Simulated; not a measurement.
# Simulated STM of Cu(111)-(2x1)-In surface alloy, part 2 of 3

Aim: Tersoff-Hamann images and vacuum spectra of Cu(111)-(2x1)-In surface alloy.

Plane-wave DFT, r2SCAN, built-in PAW (the session's first sound run).

So far, work function, upper face (eV): step 2 (relaxation) 4.00.

## Step 3: Images and spectra

This step: plane-wave DFT, r2SCAN, built-in PAW; Tersoff-Hamann images.

In the Tersoff-Hamann model the current follows the density of the states between the Fermi level and the bias, at the tip's place. That density is a faint tail, so the mesh is dense, empty bands are added and converged tightly, and narrow windows give the spectrum.

input.yaml

```yaml
crystal:
  lattice:
    - [5.1053109602, 0.0, 0.0]
    - [1.27632774, 2.2106644929, 0.0]
    - [0.0, 0.0, 23.7127034153]
  atoms:
    - { symbol: Cu, position: [0.0, 0.0, 0.3584576525] }
    - { symbol: Cu, position: [0.5, 0.0, 0.3584576525] }
    - { symbol: Cu, position: [0.16666667, 0.33333333, 0.4463529226] }
    - { symbol: Cu, position: [0.66666667, 0.33333333, 0.4463529226] }
    - { symbol: Cu, position: [0.337078704, 0.662921296, 0.5330553593] }
    - { symbol: Cu, position: [0.8317288925, 0.6682711075, 0.5315939206] }
    - { symbol: Cu, position: [-0.0045993272, 0.0045993272, 0.6163613719] }
    - { symbol: In, position: [0.4957220704, 0.0042779296, 0.6486180799] }
kpoints:
  mp_grid: { grid: [12, 30, 1] }
hamiltonian:
  xc: r2scan
scf:
  occupations: { method: fermi_dirac, width: 0.05 }
  convergence: { dr2_threshold: 1.0e-09 }
  n_extra_bands: 18
efield:
  axis: 3
  dipole_correction: true
  ramp_position: 0.97
  ramp_width: 0.06
output:
  band_densities:
    - { e_range: [-0.3, 0] }
    - { e_range: [-1.0, 0] }
    - { e_range: [-2.0, 0] }
    - { e_range: [0, 0.3] }
    - { e_range: [0, 1.0] }
    - { e_range: [0, 2.0] }
    - { e_range: [-2.0, -1.8] }
    - { e_range: [-1.8, -1.6] }
    - { e_range: [-1.6, -1.4] }
    - { e_range: [-1.4, -1.2] }
    - { e_range: [-1.2, -1.0] }
    - { e_range: [-1.0, -0.8] }
    - { e_range: [-0.8, -0.6] }
    - { e_range: [-0.6, -0.4] }
    - { e_range: [-0.4, -0.2] }
    - { e_range: [-0.2, 0.0] }
    - { e_range: [0.0, 0.2] }
    - { e_range: [0.2, 0.4] }
    - { e_range: [0.4, 0.6] }
    - { e_range: [0.6, 0.8] }
    - { e_range: [0.8, 1.0] }
    - { e_range: [1.0, 1.2] }
    - { e_range: [1.2, 1.4] }
    - { e_range: [1.4, 1.6] }
    - { e_range: [1.6, 1.8] }
    - { e_range: [1.8, 2.0] }
  band_residual_tolerance: 0.0001
  dos: { projected: true, e_range: [-5, 4] }
  write_potential: true
  write_density: true
  volumetric_format: npy
```

Run with:

```console
> dft run input.yaml --threads 4 --pin off --max-ram 6144MiB --backend cpu --events-out ev --progress --plain --runs-dir out
```

Numbers of over 12 decimals in the logs are rounded to 6 here.

The log of the run:

```text
Warning: crystal.symmetry: narrowed to the stabiliser of the k-point mesh — unitary ops 2 → 1; excluded 1 operation that carries a point of the 12×30×1 mesh (shift [0, 0, 0]) off the mesh (the run samples exactly the mesh kpoints.mp_grid names, as under crystal.symmetry.detect: false, and its converged state has the mesh's symmetry, not the crystal's; ε∞, the Born charges and the force constants of a linear response (`dielectric:` by the response, `phonons.method: dfpt`) are averaged over those of the crystal's operations that the state keeps within a tolerance, where `mesh_tensors`, `unaveraged_element` or `gamma_mean_max_change_ev_ang2` stands beside them; [rest of the remark cut]
[...]
Crystal: 8 atoms, lattice volume = 267.625 Å³
Basis set: ecut = 500 eV, 6843 PW (Γ), exchange–correlation on 160×80×720 points (64 copies of the dense FFT grid, shifted against one another)
Bands: 91, of which v1, the nominal top of the filled ones, is band 73 counted from 1 (72 counted from 0)
Symmetry: 1 space group operations
k-points: 182 of 360 (time reversal used)
[...]
SCF iter   1: F=—  HF=-52028.701264 eV  |F-HF|=—  |Δ(HF+E_count)|=         —  Δρ=2.44e-2  dr2=1.15e0  dr2_τ=1.28e-2  ethr=1.77e-3  p=0.046 e·Å  D=3.09e-2 V/Å  ΔV_dip=-0.73 eV  dr2_dipole=9.54e-2  V_vac-E_F(+/−)=4.30/5.03 eV  ⟨swp⟩=7.8  Hψ=73557  notcnv=0  defer=1175
[...]
SCF iter  18: F=-52028.570203 eV  HF=-52028.570203 eV  |F-HF|=5.89e-10  |Δ(HF+E_count)|=  5.82e-11  Δρ=2.00e-7  dr2=2.68e-10  dr2_τ=4.37e-13  ethr=1.00e-12  p=0.052 e·Å  D=3.49e-2 V/Å  ΔV_dip=-0.83 eV  dr2_dipole=5.88e-12  V_vac-E_F(+/−)=4.02/4.85 eV  ⟨swp⟩=8.1  Hψ=44471  notcnv=0
SCF 1 converged in 18 iterations: F = -52028.570203 eV  dr2 = 2.68e-10
[...]
SCF converged after 18 iterations
[...]
Free energy (F): -52028.570203 eV
[...]
Internal energy: -52028.550161 eV  (E = F + TS)
E sigma→0 (E₀):  -52028.560182 eV
Entropy (-TS):   -0.020042 eV (-2.505 meV/atom)
Fermi energy:    3.478136 eV
Dipole field:    D = 0.034900 V/Å  (p = 0.051617 e·Å, saw-weighted, corrected)
Work function:   Φ+ = 4.0229 eV   Φ− = 4.8504 eV
[...]
--- Band table (eV; the first three rows and the last of 182) ---
  k-point 0: bands = [... 69 lower, 1.7669, 1.8496, 2.0777, 2.5056, 2.7697, 3.6221, 4.3464, 4.9652, ... 14 higher]
  k-point 1: bands = [... 69 lower, 1.7578, 1.8343, 2.0325, 2.5247, 2.8681, 3.5948, 4.3537, 5.1292, ... 14 higher]
  k-point 2: bands = [... 69 lower, 1.7569, 1.7968, 1.9424, 2.5522, 3.1132, 3.5342, 4.4293, 5.5007, ... 14 higher]
  k-point 181: bands = [... 69 lower, 2.4802, 3.3833, 3.4918, 4.4704, 4.8594, 6.8106, 6.8233, 8.7662, ... 14 higher]
--- Band densities, each state counted as filled ---
  window                                       electrons  max residual (eV)  cut levels
  e_range: [-0.3, 0]                            0.850000             2.9e-6           0
  e_range: [-1, 0]                              2.666667             3.0e-6           0
  e_range: [-2, 0]                             16.650000             3.0e-6           0
  e_range: [0, 0.3]                             0.722222             1.3e-5           0
  e_range: [0, 1]                               2.472222             1.7e-5           0
  e_range: [0, 2]                               4.594444             2.3e-5           0
  e_range: [-2, -1.8]                           5.511111             1.8e-6           0
  e_range: [-1.8, -1.6]                         5.600000             2.9e-6           0
  e_range: [-1.6, -1.4]                         1.561111             3.0e-6           0
  e_range: [-1.4, -1.2]                         0.644444             3.0e-6           0
  e_range: [-1.2, -1]                           0.666667             2.7e-6           0
  e_range: [-1, -0.8]                           0.522222             3.0e-6           0
  e_range: [-0.8, -0.6]                         0.633333             3.0e-6           0
  e_range: [-0.6, -0.4]                         0.505556             3.0e-6           0
  e_range: [-0.4, -0.2]                         0.500000             2.9e-6           0
  e_range: [-0.2, 0]                            0.505556             2.7e-6           0
  e_range: [0, 0.2]                             0.444444             1.3e-5           0
  e_range: [0.2, 0.4]                           0.494444             1.3e-5           0
  e_range: [0.4, 0.6]                           0.511111             1.6e-5           0
  e_range: [0.6, 0.8]                           0.527778             1.7e-5           0
  e_range: [0.8, 1]                             0.494444             1.7e-5           0
  e_range: [1, 1.2]                             0.277778             1.7e-5           0
  e_range: [1.2, 1.4]                           0.505556             1.7e-5           0
  e_range: [1.4, 1.6]                           0.400000             1.7e-5           0
  e_range: [1.6, 1.8]                           0.411111             1.7e-5           0
  e_range: [1.8, 2]                             0.527778             2.3e-5           0
```

Elapsed: 9.5 min, on 4 threads of Arm Neoverse V1, shared host; peak memory 5.6 GiB; 38 min of CPU time.

This step gave:

```
energy at zero smearing        : -52028.5602 eV
work function, upper face      : 4.023 eV
work function, lower face      : 4.850 eV
dipole along the normal        : 0.05162 e·Å
decay constant at -0.3 V       : 1.180 Å⁻¹
decay constant at -1 V         : 1.208 Å⁻¹
decay constant at -2 V         : 1.235 Å⁻¹
decay constant at +0.3 V       : 1.121 Å⁻¹
decay constant at +1 V         : 1.098 Å⁻¹
decay constant at +2 V         : 1.036 Å⁻¹
step between the vacuum levels : -0.8276 eV
```

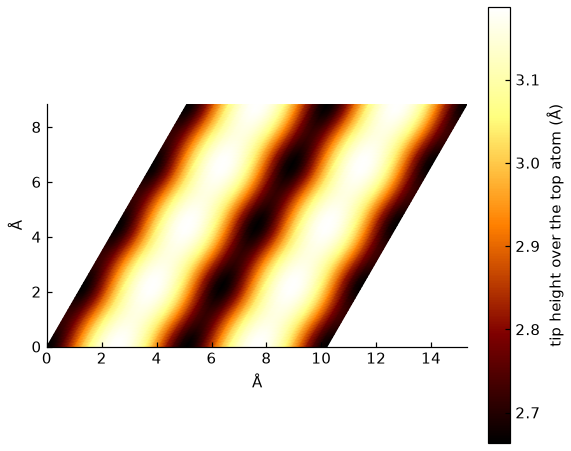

Tip height over the top atom over a1 and a2. Constant current at the density 8.629e-05 e/Å^3, sample bias +0.3 V. The cell is repeated, with its origin at the lower left corner.

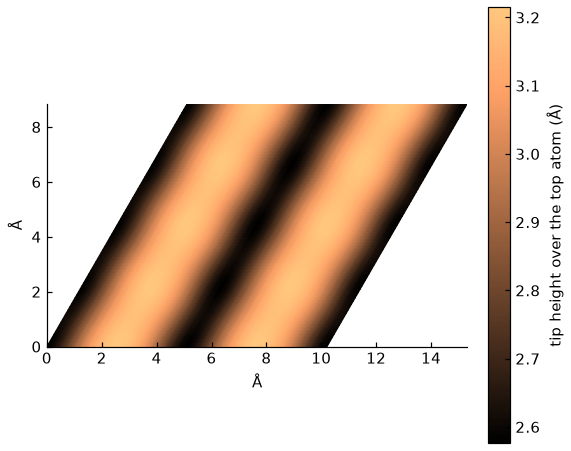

Tip height over the top atom over a1 and a2. Constant current at the density 3.607e-04 e/Å^3, sample bias +1 V. The cell is repeated, with its origin at the lower left corner.

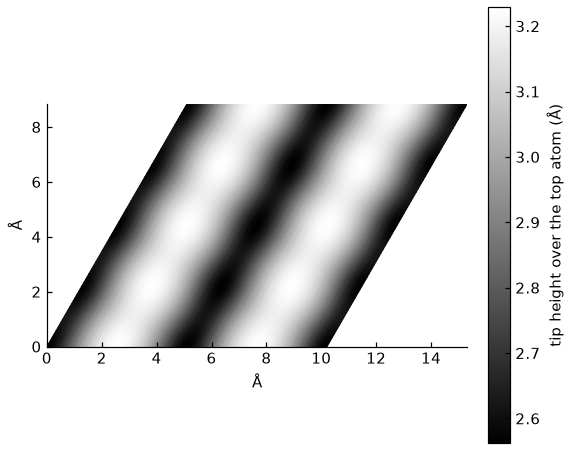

Tip height over the top atom over a1 and a2. Constant current at the density 8.386e-04 e/Å^3, sample bias +2 V. The cell is repeated, with its origin at the lower left corner.

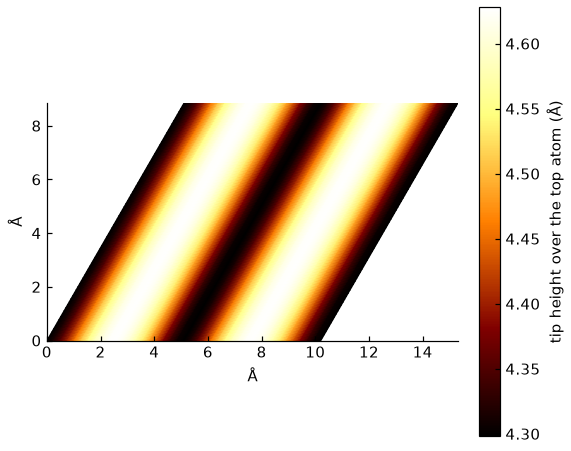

Tip height over the top atom over a1 and a2. Constant current at the density 7.036e-06 e/Å^3, sample bias -1 V. The cell is repeated, with its origin at the lower left corner.

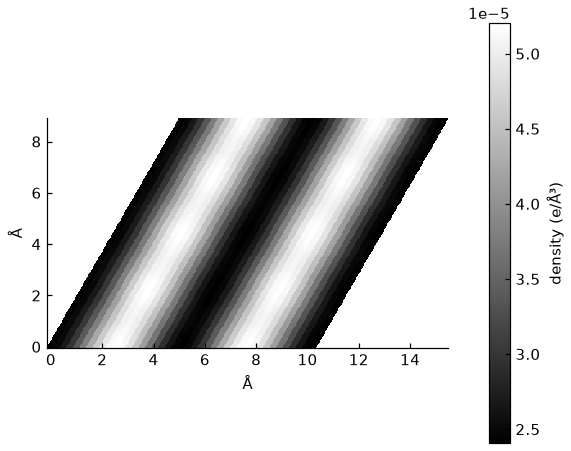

Density over a1 and a2. Constant height 4.5 Å over the top atom, sample bias +2 V. The cell is repeated, with its origin at the lower left corner.

The local density of states 4 A over the top atom by energy, zero at the Fermi level; values in e/(Å³ eV):

```csv
energy (eV),mean over the cell,over In (atom 8),over Cu (atom 7)
-1.90,8.1e-6,1.0e-5,6.0e-6
-1.70,8.6e-6,1.2e-5,6.0e-6
-1.50,1.2e-5,1.6e-5,8.1e-6
-1.30,1.3e-5,1.7e-5,9.4e-6
-1.10,1.2e-5,1.7e-5,8.2e-6
-0.90,1.9e-5,2.6e-5,1.2e-5
-0.70,2.1e-5,3.1e-5,1.2e-5
-0.50,2.8e-5,4.3e-5,1.3e-5
-0.30,2.0e-5,2.8e-5,1.2e-5
-0.10,3.1e-5,4.2e-5,2.0e-5
0.10,2.6e-5,3.4e-5,1.8e-5
0.30,3.2e-5,4.5e-5,2.0e-5
0.50,5.3e-5,8.0e-5,2.7e-5
0.70,4.6e-5,6.8e-5,2.5e-5
0.90,4.8e-5,7.0e-5,2.7e-5
1.10,3.1e-5,4.1e-5,2.2e-5
1.30,5.8e-5,7.7e-5,4.1e-5
1.50,7.4e-5,1.1e-4,3.9e-5
1.70,6.7e-5,1.0e-4,3.6e-5
1.90,9.8e-5,1.5e-4,5.6e-5
```

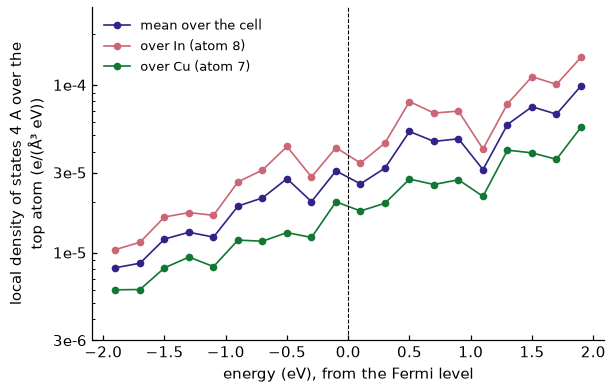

Local density of states 4 A over the top atom, plotted against energy.

States from -0.3 to 0 eV. Planar mean of the window's density against height over the top atom:

| height over the top atom (Å) | planar mean of the window's density (e/Å³) |
| --- | --- |
| 1.50 | 0.00205 |
| 1.75 | 0.00130 |
| 2.00 | 7.9e-4 |
| 2.25 | 4.7e-4 |
| 2.50 | 2.7e-4 |
| 2.75 | 1.6e-4 |
| 3.00 | 8.8e-5 |
| 3.25 | 5.0e-5 |
| 3.50 | 2.8e-5 |
| 3.75 | 1.5e-5 |
| 4.00 | 8.5e-6 |
| 4.25 | 4.7e-6 |
| 4.50 | 2.6e-6 |
| 4.75 | 1.4e-6 |
| 5.00 | 7.9e-7 |
| 5.25 | 4.4e-7 |
| 5.50 | 2.4e-7 |
| 5.75 | 1.4e-7 |
| 6.00 | 7.6e-8 |
| 6.25 | 4.3e-8 |
| 6.50 | 2.4e-8 |
| 6.75 | 1.4e-8 |

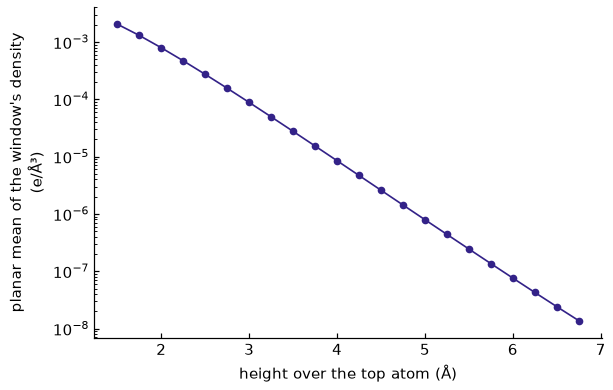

Planar mean of the window's density, plotted against height over the top atom.

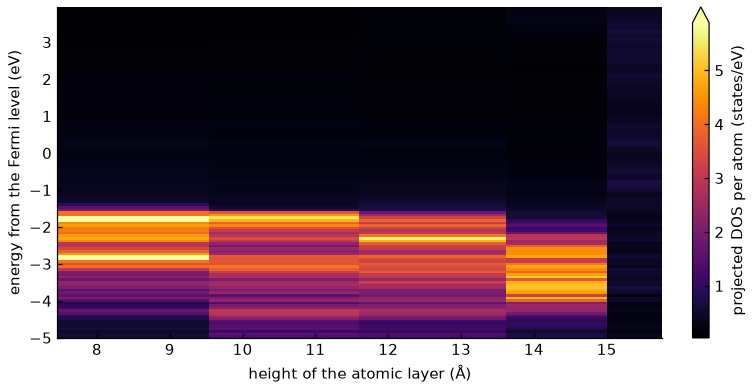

Projected DOS per atom over height of the atomic layer and energy from the Fermi level. Layers: Cu2 Cu2 Cu2 Cu In from below.

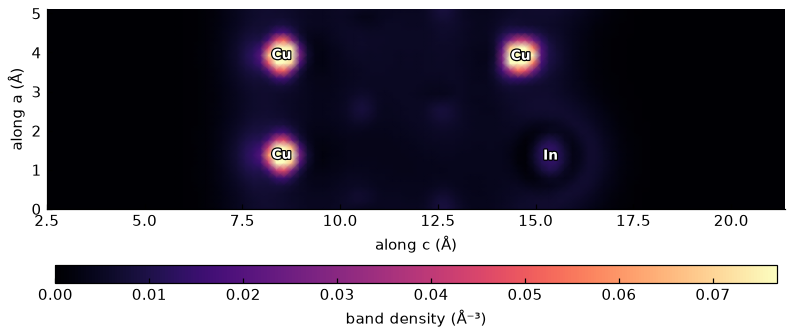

Band density in the ca plane at fractional y = 0.000, with atoms of Cu and In within 0.2 Å of it. The map starts off the cell's origin, so that atoms lie inside it. The far vacuum is left out of the map.

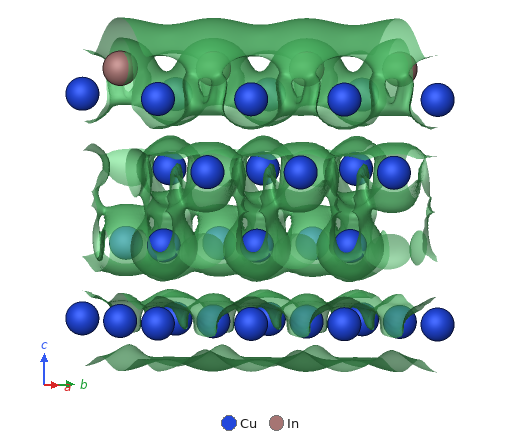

Surface of band density = 0.005 Å⁻³, which holds about 70 % of the integral of its size. 1×3×1 cells are drawn.

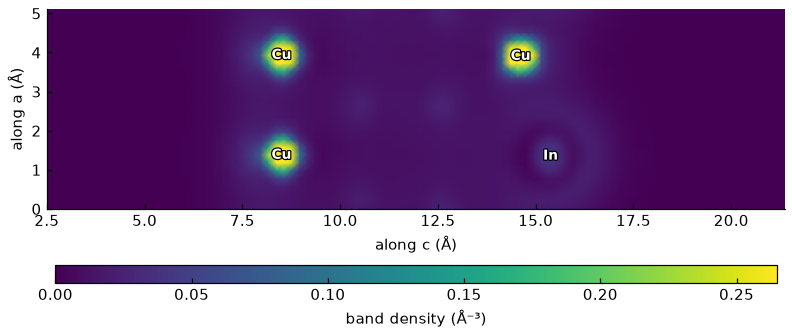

Band density in the ca plane at fractional y = 0.000, with atoms of Cu and In within 0.2 Å of it. The map starts off the cell's origin, so that atoms lie inside it. The far vacuum is left out of the map.

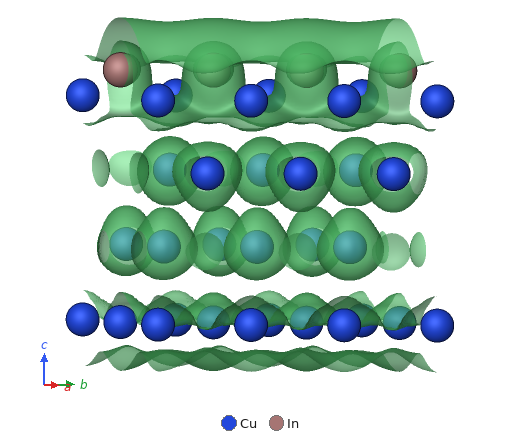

Surface of band density = 0.015 Å⁻³, which holds about 70 % of the integral of its size. 1×3×1 cells are drawn.

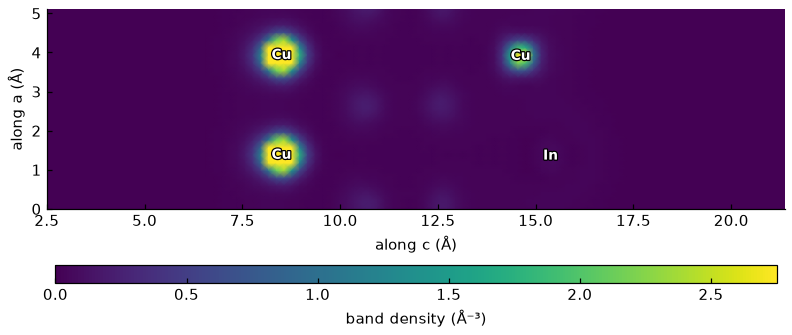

Band density in the ca plane at fractional y = 0.000, with atoms of Cu and In within 0.2 Å of it. The map starts off the cell's origin, so that atoms lie inside it. The far vacuum is left out of the map.

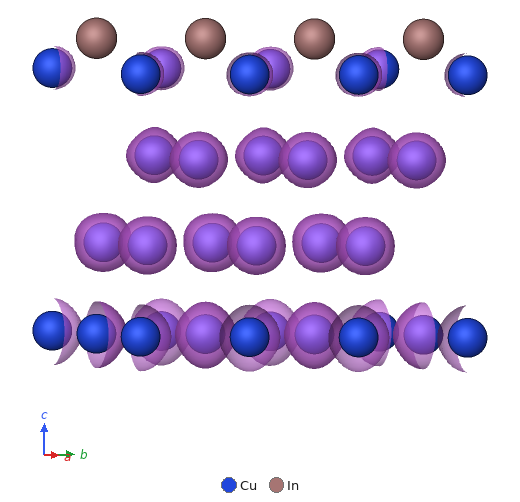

Surface of band density = 0.32 Å⁻³, which holds about 70 % of the integral of its size. 1×3×1 cells are drawn.

By hand: a state at energy E under a flat barrier decays with κ = 0.512 √(barrier in eV) Å⁻¹. For the window at +0.3 V the mean barrier is 4.02 − (+0.15) = 3.87 eV, so κ = 1.01 Å⁻¹ for states at the zone centre; the fit gives 1.12 Å⁻¹. It is larger, as for states with momentum along the surface, which decay faster.

Over the biases and setpoints the corrugation runs from 0.26 to 0.67 Å.

(Part 2 of 3 ends here.)

[Logs are printed without paths, hosts, clocks, repeated set-up lines and the standing remarks that a program may print on its own settings, such as how far it seeks lower states.]

[Hosts, paths, dates, database ids (printed as entryN), source tags and the programs' standing remarks are cut or masked in the printed files.]
